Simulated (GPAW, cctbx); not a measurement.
## How far are the atoms of RbCaH3 from free atoms?

Question: by how much does bonding change the X-ray structure factors of RbCaH3, and what does a routine refinement make of it?

The structure was built from the perovskite structure type, with a starting volume within about 10 % of a database entry's, and then relaxed; it need not be the stable form. All numbers below are calculated.

### 1. Find the equilibrium geometry

The density hangs on the geometry, so cell and atoms are relaxed first, with the symmetry held. The cutoff is set higher than for the density because stress converges slowly with plane waves.

Settings: GPAW 26.7.0, PBE, 670 eV, 4×4×4 k-points, Fermi–Dirac width 0.1 eV, BFGS to 0.03 eV/Å.

```text
cell
1.0
     4.741916828    0.000000000    0.000000000
     0.000000000    4.741916828    0.000000000
     0.000000000    0.000000000    4.741916828
Rb Ca H
1 1 3
Direct
0.000000000 0.000000000 0.000000000
0.500000000 0.500000000 0.500000000
0.000000000 0.500000000 0.500000000
0.500000000 0.000000000 0.500000000
0.500000000 0.500000000 0.000000000
```

```console
$ OMP_NUM_THREADS=1 mpirun -n 4 gpaw python run.py > gpaw.log
```

```text
BFGS:    0      -14.904084        0.327586
BFGS:    1      -14.908487        0.321430
BFGS:    2      -15.001439        0.099977
BFGS:    3      -15.009008        0.012097
cell  4.5356 4.5356 4.5356  90.00 90.00 90.00
volume 93.306 A^3, largest force 0.000 eV/A, largest stress 0.10 GPa
```

The cell moved far, while the k-mesh and basis were chosen for the start, so the final shape may be somewhat biased.

After 3 steps the volume has changed by -12.5 % and the energy by -0.105 eV; the largest stress left is 0.10 GPa. It took 50 s on 4 cores of Arm Neoverse V1 (shared host), peak memory 0.76 GiB.

Relaxed structure: Pm-3m (no. 221), a = 4.5356 Å, b = 4.5356 Å, c = 4.5356 Å, α = 90.00°, β = 90.00°, γ = 90.00°.

| atom | mult. | x | y | z |
| --- | --- | --- | --- | --- |
| Rb1 | 1 | 0 | 0 | 0 |
| Ca1 | 1 | 1/2 | 1/2 | 1/2 |
| H1 | 3 | 0 | 1/2 | 1/2 |

### 2. Density and charge transfer

X-rays see the whole electron density, so the PAW density is rebuilt with its core regions. Subtracting spherical free atoms from the same code cancels the cores and leaves the deformation density Δρ, the part due to bonding.

Settings: PBE, 550 eV, 5×5×5 k-points, Fermi–Dirac width 0.1 eV; primitive cell of 5 atoms.

```console
$ OMP_NUM_THREADS=1 mpirun -n 4 gpaw python run.py > gpaw.log
```

```text
|iter:   1|       0s |  -16.647779 | +0.02 |       |
|iter:   2|       1s |  -16.426870 | -1.61 | -0.92 |
|iter:   3|       2s |  -14.963190 | -0.87 | -0.95 |
...
|iter:   7|       4s |  -14.993963c| -5.41 | -3.26 |
|iter:   8|       5s |  -14.993966c| -6.54 | -3.80 |
|iter:   9|       6s |  -14.993966c| -7.65c| -4.68c|
```

```text
grid (50, 50, 50)  electrons 60.000  moved by bonding 1.025 e
deformation density beyond 0.5 A of the nuclei: max 0.130, min -0.037 e/A^3
atom        x       y       z   Voronoi charge  moment
Rb1    0.0000  0.0000  0.0000      0.299       0.00
Ca2    0.5000  0.5000  0.5000      0.122       0.00
H 3    0.0000  0.5000  0.5000     -0.141       0.00
H 4    0.5000  0.0000  0.5000     -0.141       0.00
H 5    0.5000  0.5000  0.0000     -0.141       0.00
mean inner potential of superposed free atoms 11.510 V
total magnetic moment 0.000 muB
```

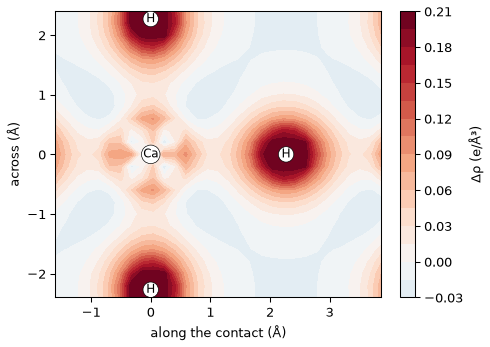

Deformation density in a plane through the shortest contact of the Ca atom at the origin; red gains electrons, blue loses them.

H gains most (-0.14 e) and Rb loses most (+0.30 e), as electronegativity suggests. Such charges fall far short of formal ones, since overlapping free atoms already put density on their neighbours. Along the shortest contact from the Ca atom at the map's origin, Ca–H at 2.27 Å, Δρ is +0.03 e/Å³ at the midpoint; the highest value on the line, +0.15, lies at the edge of the range, 0.5 Å from H, and is an atomic rather than a bond feature: little sits at the middle, as in a polar contact, whose build-up shifts to the more electronegative atom. At the midpoints of other shortest contacts it is -0.01 (Rb–H, 3.21 Å) and -0.02 (H–H, 3.21 Å) e/Å³. Point values carry grid noise of about 0.01 e/Å³. The run needed 9 iterations, 13 s.

### 3. From the density to structure factors

The Fourier components of Δρ, added to those of the free atoms, give the static X-ray structure factors; the Mott–Bethe relation turns them into the Fourier components V of the potential that fast electrons feel.

```text
static structure factors of the conventional cell: F in electrons, V (Mott-Bethe) in volts
   h  k  l      d  |F| table  |F| free   |F| DFT   change   |V| free  |V| DFT  change %
   0  1  0  4.5356    15.655    15.715    15.343   -0.372     0.288    0.664    130.6
   0  1  1  3.2072    46.265    46.400    46.197   -0.203     4.851    4.953      2.1
   1  1  1  2.6186    17.012    16.626    17.337    0.711     1.136    0.897    -21.1
   0  2  0  2.2678    43.716    43.337    44.084    0.748     4.210    4.021     -4.5
   0  2  1  2.0284    13.796    13.927    13.705   -0.222     0.419    0.464     10.7
   1  2  1  1.8517    38.373    38.503    38.406   -0.097     2.947    2.963      0.6
   0  2  2  1.6036    37.087    36.793    37.024    0.232     2.932    2.902     -1.0
   1  2  2  1.5119    12.790    12.873    12.834   -0.039     0.351    0.355      1.2
   0  3  0  1.5119    12.790    12.873    12.714   -0.158     0.351    0.369      5.1
   0  3  1  1.4343    33.847    33.945    33.918   -0.027     2.229    2.232      0.1
   1  3  1  1.3675    13.346    13.081    13.224    0.142     0.636    0.623     -2.1
   2  2  2  1.3093    33.039    32.822    32.907    0.086     2.289    2.282     -0.3
   0  3  2  1.2579    12.127    12.166    12.125   -0.041     0.298    0.301      1.1
   1  3  2  1.2122    30.857    30.921    30.855   -0.066     1.810    1.815      0.3
```

The largest X-ray change is +0.75 e on 020, 1.7 % of |F|. For electrons V goes as (Z − F)/g², so a change of F counts against Z − F, which is small at low angle and wherever the atoms' terms cancel: |V| of 010 moves by +130.6 % (0.29 to 0.66 V) against -2.4 % in |F|. The tabulated Hartree–Fock atoms differ from the free DFT atoms by up to 0.39 e, so the choice of reference atom matters too.

### 4. What a spherical-atom refinement makes of it

Routine crystallography fits spherical atoms. To see the bias, intensities are simulated from tabulated atoms plus the DFT change ΔF, so that bonding alone can misfit (6042 reflections of the full sphere, merged to the counts below, to 0.4 Å, 1 % proportional noise plus counting noise, assumed isotropic U as listed, Δρ smeared by the mean U) and refined with cctbx over different ranges.

| range | data | R1 | GooF | U Rb1 (true 0.0041) | U Ca1 (true 0.005) | U H1 (true 0.0135) | largest shift (Å) | Δρ max, min (e/Å³) |
| --- | --- | --- | --- | --- | --- | --- | --- | --- |
| all data | 194 | 0.0029 | 1.68 | 0.0041 | 0.0050 | 0.0025 | 0.0000 | 0.23, -0.08 |
| low resolution, d > 0.84 | 32 | 0.0046 | 3.50 | 0.0040 | 0.0050 | 0.0001 | 0.0000 | 0.14, -0.05 |
| high order, d < 0.75 | 153 | 0.0019 | 0.95 | 0.0041 | 0.0050 | 0.0087 | 0.0000 | 0.12, -0.07 |
| occupancies free, d > 0.7 | 48 | 0.0015 | 1.06 | 0.0041 | 0.0052 | 0.0225 | 0.0000 | 0.03, -0.04 |

With all data GooF is 1.68, so the misfit of spherical atoms stands above the noise; the top residual peak lies 0.40 Å from H and 1.86 Å from Ca. No U is off by more than 3 s.u. at low resolution. Symmetry fixes every coordinate, so the shifts are zero by construction. With Rb1 held at 1 and the scale free, the other occupancies refine to Ca1 1.002(0.001) and H1 1.434(0.028), on sites that are all full: they absorb part of the misfit, and only ratios to the fixed site mean anything.

### 5. Answer

Bonding moves 1.02 e in the primitive cell of RbCaH3 and changes the structure factors of the conventional cell in the table above by at most 0.75 e (020, 1.7 %), and among reflections above 2 % of the strongest by up to 4.3 % (111). The shortest bond, Ca–H, has Δρ = +0.03 e/Å³ at its midpoint, low for a shared bond; with the charge transfer this is a polar contact. With all data GooF is 1.68, so the misfit of spherical atoms stands above the noise. Limits: static density, frozen cores, no spin–orbit coupling.

[Outputs are excerpts: Python notices, other lines and further rows are left out; steps that failed or that the build refused (PBEsol, TPSS) are not shown.]

[Logs are printed without paths, hosts, clocks, repeated set-up lines and the standing remarks that a program may print on its own settings, such as how far it seeks lower states.]
